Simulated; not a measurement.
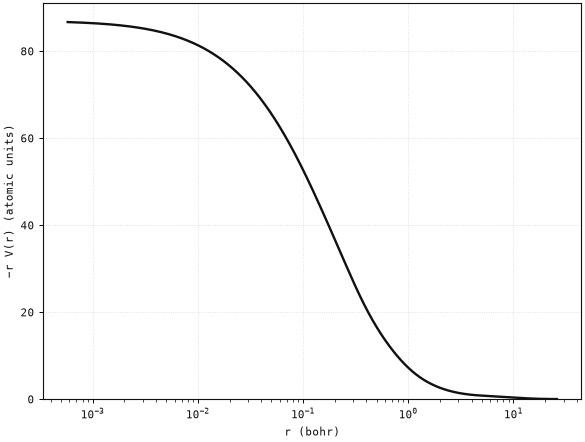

Atomic francium (Fr); electrons: [Rn] 7s1 (high spin). Computed with the in-house radial solver: scalar-relativistic Kohn-Sham, LDA (Slater exchange, Perdew-Wang correlation), spin-polarised, spherical densities, finite nucleus.

```
Z 87
configuration [Rn] 7s1 6d0 7p0
relativity scalar-relativistic
functional lda,pw
spin polarised
nucleus finite rms 5.6951 fm
c 137.035999084
```

Launched within a batch that task.json describes:
```bash
python run_ks.py task.json out
```

The plot shows the screened charge −r V(r) of the Kohn-Sham potential of spin up.

Q: Describe it and give its main numbers.

Answer: Close to the nucleus it reaches 86.7, near the nuclear charge 87; inside the finite nucleus, left of the plot, it would fall to zero. It falls through 43.5, midway between the nuclear and the ionic charge, at r = 0.15 bohr, and stands at 0.01 at the end of the plot (r = 26 bohr); the net charge is 0. The exact potential would level off one unit above the net charge.

The run behind this took 7.9 s on one thread (processor not recorded).
